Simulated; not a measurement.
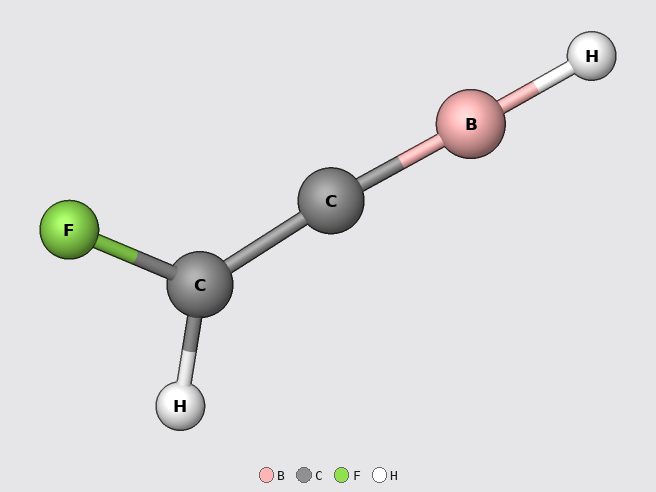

Computed geometry: PBE0-D4/def2-TZVP optimisation. No frequency run is at hand to confirm it as a minimum. Method: RKS PBE0-D4/def2-TZVPP.

Estimate the LUMO energy (Kohn–Sham orbital).

Answer. −2.60 eV.

Give the HOMO energy (Kohn–Sham orbital) at this level.

Answer. −7.02 eV.

The PBE0-D4/def2-TZVPP run behind this (6 atoms in its input) needed 1.5 s of wall time on 2 threads of Arm Neoverse V1. The host was shared with other jobs. The program was a development build.
